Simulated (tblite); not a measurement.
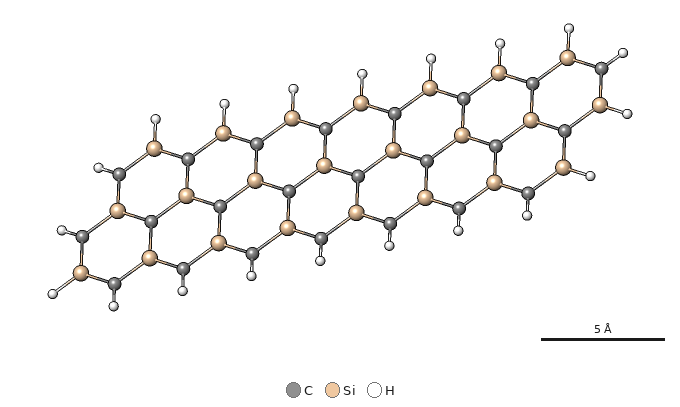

Fig. 1: The input geometry (ball-and-stick view, seen at a tilt). Bond lengths as drawn: C–H 1.09 to 1.10 Å, C–Si 1.78 to 1.80 Å and H–Si 1.44 to 1.45 Å.

# Geometry relaxation, with input and output: C23H20Si23 (part 1 of 2)

- system: C23H20Si23
- method: GFN2-xTB geometry optimisation, gas phase (tblite 0.8.0)

The input
```
{"job": {"kind": "relax", "xc": "GFN2-xTB", "basis": "xTB"}, "charge": 0, "multiplicity": 1}
C     -6.975500     2.206500    -0.001600
Si    -8.533800     3.105900    -0.006900
C    -10.075600     2.206000     0.001000
Si   -10.081500     0.422700    -0.006200
C     -8.531600    -0.477900     0.003400
Si    -6.983700     0.417800    -0.002600
C      3.871000    -0.475000    -0.003300
Si     2.324100     0.421000     0.001500
C      0.773200    -0.478800    -0.000400
Si     0.767700    -2.267500     0.001600
C      2.318600    -3.162900    -0.002100
Si     3.868400    -2.268700    -0.000000
C     -0.783100     2.209000     0.005000
Si    -2.327700     3.102700    -0.002700
C     -3.882300     2.213400     0.000200
Si    -3.882000     0.418900     0.006300
C     -2.329500    -0.474800     0.000900
Si    -0.780800     0.414900    -0.001000
C    -11.631600    -0.474900     0.002500
Si   -11.628200    -2.265800     0.002700
C    -10.083100    -3.157900     0.001500
Si    -8.531500    -2.265200    -0.000200
C      2.324100     2.212900     0.006600
Si     0.766300     3.099000    -0.001500
C     11.622300     2.210900     0.000900
Si    10.065500     3.102400     0.002500
C      8.522100     2.210600    -0.000700
Si     8.520800     0.418900     0.001200
C     10.072200    -0.476300    -0.002000
Si    11.622900     0.418700     0.003400
Si    -5.426600     3.103900    -0.001100
C     -5.432100    -0.475400     0.000200
Si    -5.431200    -2.266600    -0.001900
C     -3.878000    -3.163000     0.003700
Si    -2.328700    -2.264900    -0.003300
Si     6.971700     3.105500    -0.002900
C      5.420300     2.208400    -0.004100
Si     5.422000     0.420800    -0.002600
C      6.972300    -0.480600    -0.000100
C     -0.784500    -3.158300     0.001200
C      5.421000    -3.164000     0.003800
Si     6.977100    -2.272300     0.003700
C      8.526300    -3.160700    -0.003600
Si    10.074200    -2.267200    -0.001800
C     -6.984100    -3.160000     0.002400
Si     3.869000     3.104900    -0.003400
H     -8.528200     4.543400    -0.000600
H    -11.025100     2.755900     0.002300
H      2.322300    -4.251300     0.000200
H     -2.328000     4.544000     0.002000
H    -12.575900     0.061000     0.003100
H    -12.871500    -2.985400    -0.000300
H    -10.081200    -4.252100     0.000100
H      0.767100     4.541700    -0.003000
H     12.566500     2.752400     0.001500
H     10.071100     4.546300     0.000600
H     12.875500    -0.307400    -0.001900
H     -5.427500     4.550900    -0.000700
H     -3.880000    -4.252400     0.004000
H      6.970300     4.545300    -0.001000
H     -0.783500    -4.250800     0.001500
H      5.425000    -4.252000    -0.001900
H      8.523100    -4.251000     0.000800
H     11.318500    -2.983200     0.001100
H     -6.974700    -4.248400     0.002000
H      3.866000     4.545100     0.001300
```

The first line tells a small driver script what to run in tblite; the rest is the geometry in Å.

Run on 8 CPU threads, shared host.

Run as:
```bash
OMP_NUM_THREADS=8 python <driver script> task.json out
```

Output
```
step      E/eV     max force
  0   -2670.41624    2.541
  1   -2671.20860    0.833
  2   -2671.44186    0.691
  3   -2671.93064    1.000
  4   -2672.16060    0.758
  5   -2672.35689    0.568
  6   -2672.43415    0.379
  7   -2672.48125    0.319
  8   -2672.51847    0.290
  9   -2672.56419    0.311
 10   -2672.62525    0.389
 11   -2672.70354    0.434
 12   -2672.79232    0.465
 13   -2672.89518    0.476
 14   -2673.01455    0.531
 15   -2673.12138    0.502
 16   -2673.19781    0.463
 17   -2673.24853    0.415
 18   -2673.28383    0.355
 19   -2673.32296    0.276
 20   -2673.35600    0.235
 21   -2673.37357    0.160
 22   -2673.38193    0.142
 23   -2673.38945    0.144
 24   -2673.39803    0.134
 25   -2673.40538    0.121
 26   -2673.40981    0.098
 27   -2673.41263    0.094
 28   -2673.41552    0.086
 29   -2673.41875    0.079
 30   -2673.42178    0.075
 31   -2673.42415    0.064
 32   -2673.42591    0.055
 33   -2673.42727    0.052
 34   -2673.42836    0.051
 35   -2673.42928    0.051
 36   -2673.43015    0.049
 37   -2673.43099    0.056
 38   -2673.43174    0.047
 39   -2673.43233    0.042
 40   -2673.43283    0.037
 41   -2673.43331    0.036
 42   -2673.43384    0.034
 43   -2673.43443    0.040
 44   -2673.43506    0.041
 45   -2673.43559    0.034
 46   -2673.43599    0.035
 47   -2673.43640    0.034
 48   -2673.43697    0.040
 49   -2673.43786    0.056
 50   -2673.43903    0.060
 51   -2673.44015    0.048
 52   -2673.44099    0.043
 53   -2673.44172    0.045
 54   -2673.44258    0.052
 55   -2673.44365    0.053
 56   -2673.44474    0.046
 57   -2673.44566    0.043
 58   -2673.44641    0.044
 59   -2673.44709    0.039
 60   -2673.44773    0.037
 61   -2673.44830    0.036
 62   -2673.44883    0.038
 63   -2673.44932    0.034
 64   -2673.44975    0.027
 65   -2673.45012    0.035
 66   -2673.45041    0.031
 67   -2673.45063    0.018
```

Trajectory as extended XYZ (Å, eV, eV/Å), 7 of the 24 frames kept, from step=0 to step=67
```
66
Properties=species:S:1:pos:R:3:forces:R:3 step=0 energy=-2670.41624
C    -6.9755    2.2065   -0.0016    0.6390   1.8590  -0.0090
Si   -8.5338    3.1059   -0.0069   -1.5100  -0.2860   0.0180
C   -10.0756    2.2060    0.0010   -0.0360   2.0900  -0.0090
Si  -10.0815    0.4227   -0.0062   -1.3200  -0.5350   0.0160
C    -8.5316   -0.4779    0.0034    0.3000   0.9250  -0.0110
Si   -6.9837    0.4178   -0.0026   -0.5490  -1.4130   0.0070
C     3.8710   -0.4750   -0.0033    0.5330   1.2990  -0.0010
Si    2.3241    0.4210    0.0015   -0.4940  -1.6910  -0.0020
C     0.7732   -0.4788   -0.0004    0.3060   1.6440  -0.0020
Si    0.7677   -2.2675    0.0016   -0.1840  -2.5350  -0.0040
C     2.3186   -3.1629   -0.0021    0.3380  -0.2640   0.0030
Si    3.8684   -2.2687    0.0000   -0.4480  -2.3420   0.0000
C    -0.7831    2.2090    0.0050    0.3740   1.6310  -0.0070
Si   -2.3277    3.1027   -0.0027   -0.5670   0.0180   0.0130
C    -3.8823    2.2134    0.0002    0.7700   1.5980  -0.0040
Si   -3.8820    0.4189    0.0063   -0.3620  -1.5840  -0.0050
C    -2.3295   -0.4748    0.0009    0.1860   1.4260  -0.0020
Si   -0.7808    0.4149   -0.0010   -0.1460  -1.6330   0.0040
C   -11.6316   -0.4749    0.0025   -0.7900  -0.0520  -0.0040
Si  -11.6282   -2.2658    0.0027    0.2050   0.0420  -0.0040
C   -10.0831   -3.1579    0.0015   -0.7770  -0.8720  -0.0030
Si   -8.5315   -2.2652   -0.0002   -0.0310  -1.7560   0.0060
C     2.3241    2.2129    0.0066   -0.0320   1.6920  -0.0040
Si    0.7663    3.0990   -0.0015   -0.0620   0.0560   0.0130
C    11.6223    2.2109    0.0009    0.4720   0.4650   0.0060
Si   10.0655    3.1024    0.0025    1.2870   0.2280  -0.0040
C     8.5221    2.2106   -0.0007   -0.0490   1.1520   0.0020
Si    8.5208    0.4189    0.0012   -0.6950  -0.9480  -0.0030
C    10.0722   -0.4763   -0.0020    1.1520   0.2870   0.0040
Si   11.6229    0.4187    0.0034    0.4990   0.3440  -0.0120
Si   -5.4266    3.1039   -0.0011   -0.9690   0.1450   0.0010
C    -5.4321   -0.4754    0.0002    0.4010   1.2430   0.0000
Si   -5.4312   -2.2666   -0.0019   -0.0710  -2.2630   0.0100
C    -3.8780   -3.1630    0.0037    0.0090  -0.3140  -0.0050
Si   -2.3287   -2.2649   -0.0033   -0.3370  -2.3840   0.0100
Si    6.9717    3.1055   -0.0029   -0.1890   0.0830   0.0000
C     5.4203    2.2084   -0.0041    0.2490   1.8040  -0.0050
Si    5.4220    0.4208   -0.0026   -0.4470  -1.6610   0.0000
C     6.9723   -0.4806   -0.0001    0.6500   1.1890   0.0040
C    -0.7845   -3.1583    0.0012    0.3240  -0.5020  -0.0010
C     5.4210   -3.1640    0.0038    0.8190  -0.2160  -0.0020
Si    6.9771   -2.2723    0.0037   -1.3630  -2.0250  -0.0050
C     8.5263   -3.1607   -0.0036    1.7650  -0.5980   0.0060
Si   10.0742   -2.2672   -0.0018   -0.9740  -1.6300   0.0010
C    -6.9841   -3.1600    0.0024    0.1820  -0.4830  -0.0050
Si    3.8690    3.1049   -0.0034    0.0090   0.1140   0.0080
H    -8.5282    4.5434   -0.0006    0.1420   0.7730  -0.0040
H   -11.0251    2.7559    0.0023    0.3820  -0.2900  -0.0040
H     2.3223   -4.2513    0.0002   -0.0460   0.4010  -0.0010
H    -2.3280    4.5440    0.0020    0.0510   0.7550  -0.0040
H   -12.5759    0.0610    0.0031    0.1170   0.0020  -0.0020
H   -12.8715   -2.9854   -0.0003   -0.6770  -0.3470   0.0020
H   -10.0812   -4.2521    0.0001    0.0680   0.4090   0.0010
H     0.7671    4.5417   -0.0030    0.0280   0.7230  -0.0040
H    12.5665    2.7524    0.0015   -0.1670  -0.0580   0.0010
H    10.0711    4.5463    0.0006   -0.0420   0.5660   0.0010
H    12.8755   -0.3074   -0.0019    0.4010  -0.2030   0.0030
H    -5.4275    4.5509   -0.0007    0.0830   0.6350  -0.0010
H    -3.8800   -4.2524    0.0040    0.0080   0.4220  -0.0030
H     6.9703    4.5453   -0.0010    0.0220   0.7250   0.0000
H    -0.7835   -4.2508    0.0015   -0.0190   0.5190  -0.0010
H     5.4250   -4.2520   -0.0019   -0.0790   0.3660   0.0070
H     8.5231   -4.2510    0.0008   -0.0880   0.3680  -0.0040
H    11.3185   -2.9832    0.0011    0.7290  -0.2110  -0.0010
H    -6.9747   -4.2484    0.0020   -0.0170   0.3460  -0.0010
H     3.8660    4.5451    0.0013    0.0370   0.7510  -0.0030
66
Properties=species:S:1:pos:R:3:forces:R:3 step=4 energy=-2672.16060
C    -7.0037    2.2844   -0.0031    0.0790  -0.1830  -0.0030
Si   -8.5990    3.1572   -0.0044   -0.1610   0.1300   0.0090
C   -10.1237    2.2668   -0.0004    0.0970  -0.0140  -0.0050
Si  -10.1825    0.4408   -0.0031    0.2160  -0.3900   0.0130
C    -8.5988   -0.4910    0.0014    0.0500   0.1170  -0.0100
Si   -7.0249    0.4036   -0.0018   -0.4550  -0.2640   0.0040
C     3.8875   -0.5127   -0.0033    0.1000   0.3710   0.0030
Si    2.3176    0.3979    0.0017    0.1400  -0.1320  -0.0020
C     0.7805   -0.5102   -0.0006   -0.1220   0.2870   0.0010
Si    0.7627   -2.3676    0.0009    0.2420   0.4550  -0.0040
C     2.3293   -3.2171   -0.0019   -0.1580  -0.0530  -0.0010
Si    3.8681   -2.3672   -0.0002    0.1220   0.4440  -0.0010
C    -0.7691    2.2716    0.0036   -0.2170  -0.0560  -0.0060
Si   -2.3386    3.1682   -0.0007    0.0350   0.0030   0.0080
C    -3.8779    2.2764    0.0003   -0.0870  -0.0310   0.0040
Si   -3.8980    0.4020    0.0052   -0.1130  -0.2010  -0.0140
C    -2.3290   -0.5074    0.0003   -0.1580   0.2420   0.0000
Si   -0.7893    0.3970    0.0000    0.1170  -0.1530   0.0050
C   -11.7179   -0.4959    0.0020    0.0490   0.1270  -0.0030
Si  -11.6696   -2.2874    0.0020   -0.5080  -0.1440  -0.0030
C   -10.1525   -3.2132    0.0012    0.0050   0.0120  -0.0010
Si   -8.5687   -2.3559    0.0009   -0.2630   0.6260   0.0020
C     2.3325    2.2724    0.0057   -0.1330  -0.0490  -0.0060
Si    0.7642    3.1679    0.0001    0.2360   0.0260   0.0060
C    11.6855    2.2392    0.0017    0.1260   0.0630   0.0020
Si   10.1524    3.1505    0.0018   -0.1750   0.2130  -0.0030
C     8.5686    2.2826   -0.0002    0.1240  -0.2590   0.0010
Si    8.5591    0.4090    0.0006    0.0390  -0.0600  -0.0030
C    10.1704   -0.5015   -0.0013   -0.0900   0.1260   0.0030
Si   11.7004    0.4449    0.0016    0.0180  -0.2820  -0.0060
Si   -5.4546    3.1673   -0.0011   -0.2490  -0.1030  -0.0010
C    -5.4436   -0.5057   -0.0002   -0.2330   0.3700   0.0010
Si   -5.4441   -2.3623   -0.0006   -0.2300   0.4710   0.0040
C    -3.8859   -3.2156    0.0034   -0.1450  -0.1150   0.0000
Si   -2.3422   -2.3662   -0.0017    0.1620   0.4920   0.0060
Si    6.9904    3.1648   -0.0027    0.2610  -0.0550   0.0020
C     5.4379    2.2728   -0.0050    0.0990  -0.0310  -0.0010
Si    5.4281    0.4001   -0.0027    0.1370  -0.1770   0.0000
C     7.0077   -0.5116    0.0007    0.4220   0.3790   0.0010
C    -0.7777   -3.2139    0.0010   -0.2600  -0.1370  -0.0010
C     5.4366   -3.2195    0.0037    0.3520   0.0870   0.0020
Si    6.9833   -2.3666    0.0022   -0.0750   0.3740  -0.0060
C     8.5744   -3.2179   -0.0028    0.5410   0.1080   0.0030
Si   10.1051   -2.3362   -0.0014    0.1680   0.0500   0.0030
C    -7.0005   -3.2128    0.0018   -0.3110   0.0000  -0.0020
Si    3.8705    3.1685   -0.0020    0.2390   0.0570   0.0060
H    -8.5113    4.6260   -0.0013   -0.0050   0.1610  -0.0030
H   -11.0603    2.7745    0.0018   -0.4840   0.3180  -0.0010
H     2.3151   -4.2740    0.0002   -0.0170  -0.7580   0.0010
H    -2.3173    4.6390    0.0013    0.0560   0.2110  -0.0030
H   -12.6191    0.0799    0.0029   -0.5230  -0.0100   0.0000
H   -12.9424   -3.0183    0.0001   -0.1880  -0.0630   0.0020
H   -10.0864   -4.2792    0.0001   -0.2630  -0.4330   0.0000
H     0.7756    4.6355   -0.0036    0.0510   0.2610  -0.0010
H    12.6049    2.7778    0.0017    0.5680   0.2800   0.0010
H    10.0721    4.6177    0.0008    0.1290   0.1020   0.0010
H    12.9358   -0.3300   -0.0014    0.3000   0.0180   0.0020
H    -5.4137    4.6374   -0.0009    0.0620   0.2090   0.0000
H    -3.8820   -4.2734    0.0037   -0.0420  -0.7390  -0.0010
H     6.9760    4.6358   -0.0011    0.0460   0.1470  -0.0010
H    -0.7875   -4.2720    0.0014   -0.0130  -0.7180   0.0000
H     5.4152   -4.2769   -0.0011   -0.0130  -0.7500   0.0010
H     8.5192   -4.2806    0.0004    0.1130  -0.5350  -0.0010
H    11.4050   -3.0050    0.0009    0.2190  -0.0590  -0.0020
H    -6.9786   -4.2760    0.0018   -0.0790  -0.5620   0.0000
H     3.8748    4.6396    0.0007    0.0490   0.1820  -0.0030
66
Properties=species:S:1:pos:R:3:forces:R:3 step=8 energy=-2672.51847
C    -7.0330    2.2893   -0.0040   -0.1460   0.0820   0.0030
Si   -8.6340    3.1881   -0.0024   -0.0460  -0.0620   0.0000
C   -10.1615    2.2844   -0.0014   -0.1120  -0.0200   0.0020
Si  -10.2211    0.4351   -0.0002   -0.2110   0.1370   0.0010
C    -8.6383   -0.4911   -0.0004   -0.1920  -0.0300   0.0010
Si   -7.0766    0.4026   -0.0012   -0.0030   0.1430  -0.0020
C     3.9096   -0.4986   -0.0028    0.0930  -0.1120   0.0030
Si    2.3299    0.4009    0.0015    0.0420   0.0900  -0.0020
C     0.7804   -0.4996   -0.0004    0.0520  -0.0880   0.0020
Si    0.7641   -2.3770    0.0000   -0.0130  -0.0870  -0.0020
C     2.3349   -3.2624   -0.0018    0.0560   0.0460   0.0010
Si    3.8823   -2.3772   -0.0004    0.0660  -0.0740   0.0000
C    -0.7735    2.2910    0.0023    0.0280   0.0770   0.0000
Si   -2.3475    3.1965    0.0011   -0.0580  -0.0450   0.0010
C    -3.8931    2.2938    0.0010   -0.0790   0.0230   0.0020
Si   -3.9241    0.4024    0.0027   -0.0910   0.1110  -0.0070
C    -2.3452   -0.4955    0.0001   -0.0450  -0.0790   0.0020
Si   -0.7931    0.4021    0.0011   -0.0690   0.1010   0.0010
C   -11.7683   -0.4982    0.0014   -0.1140  -0.0720   0.0000
Si  -11.7318   -2.3077    0.0013   -0.0540   0.0240  -0.0010
C   -10.1990   -3.2380    0.0010   -0.1630   0.0450   0.0000
Si   -8.6161   -2.3516    0.0014   -0.0870  -0.1650  -0.0030
C     2.3416    2.2896    0.0045    0.1080   0.0700  -0.0030
Si    0.7723    3.1978    0.0014   -0.0260  -0.0360  -0.0020
C    11.7381    2.2631    0.0022    0.1050   0.0130  -0.0020
Si   10.1880    3.1799    0.0012    0.1770  -0.0810   0.0000
C     8.6091    2.2852    0.0001    0.1300   0.1010  -0.0010
Si    8.6055    0.4146    0.0000    0.1210   0.0310   0.0000
C    10.2072   -0.5041   -0.0006    0.2060  -0.0270   0.0000
Si   11.7430    0.4469    0.0001    0.0950   0.1350   0.0010
Si   -5.4838    3.1844   -0.0012   -0.0230  -0.0450  -0.0010
C    -5.4858   -0.4859   -0.0002   -0.0390  -0.1450   0.0020
Si   -5.4771   -2.3655    0.0007   -0.0810  -0.0590   0.0020
C    -3.9081   -3.2551    0.0032   -0.0700   0.0760  -0.0010
Si   -2.3515   -2.3732   -0.0001   -0.1090  -0.0890   0.0040
Si    7.0296    3.1821   -0.0024    0.0770  -0.0560   0.0010
C     5.4662    2.2881   -0.0053    0.1140   0.0040   0.0030
Si    5.4633    0.3991   -0.0026    0.0790   0.1010   0.0010
C     7.0569   -0.4967    0.0011    0.0130  -0.1500  -0.0020
C    -0.7853   -3.2605    0.0008   -0.0160   0.0350   0.0000
C     5.4680   -3.2572    0.0036    0.0140   0.0480  -0.0040
Si    7.0142   -2.3715    0.0008    0.1320  -0.0600  -0.0010
C     8.6265   -3.2470   -0.0018   -0.0400   0.0370   0.0030
Si   10.1550   -2.3518   -0.0008    0.0760   0.0440   0.0020
C    -7.0460   -3.2409    0.0014   -0.0170   0.0810   0.0000
Si    3.8932    3.1938   -0.0006    0.0550  -0.0790   0.0000
H    -8.5079    4.6738   -0.0020   -0.0640  -0.1570   0.0000
H   -11.1118    2.8075    0.0013    0.0560  -0.0410  -0.0020
H     2.3112   -4.3449    0.0002    0.0330   0.2000  -0.0010
H    -2.3046    4.6927    0.0006    0.0200  -0.1970   0.0000
H   -12.6915    0.0707    0.0028   -0.0470  -0.2000  -0.0010
H   -13.0079   -3.0439    0.0006   -0.0970   0.0100   0.0010
H   -10.1323   -4.3207    0.0003   -0.2450   0.1550   0.0010
H     0.7877    4.6942   -0.0039    0.0420  -0.2020   0.0030
H    12.6749    2.8100    0.0019   -0.0010  -0.0630   0.0010
H    10.0943    4.6589    0.0011    0.1340  -0.1180   0.0000
H    12.9992   -0.3299   -0.0009    0.0120   0.1770   0.0000
H    -5.4015    4.6834   -0.0010   -0.0240  -0.2460   0.0000
H    -3.8918   -4.3397    0.0034   -0.0930   0.2500  -0.0010
H     6.9886    4.6770   -0.0013    0.0980  -0.2310  -0.0010
H    -0.7918   -4.3429    0.0013   -0.0180   0.1910  -0.0010
H     5.4160   -4.3410   -0.0004    0.1270   0.2460   0.0030
H     8.5439   -4.3282   -0.0001    0.2160   0.1700  -0.0020
H    11.4695   -3.0179    0.0005    0.0390   0.0590  -0.0010
H    -7.0001   -4.3251    0.0017   -0.1830   0.2180   0.0000
H     3.8871    4.6900    0.0001    0.0610  -0.2160  -0.0010
```

Cost: the GFN2-xTB geometry optimisation behind this (66 atoms in its input) took 20 s on 8 threads of Arm Neoverse V1, with a peak memory of 0.13 GiB. The machine was shared with other jobs, which can slow a run.
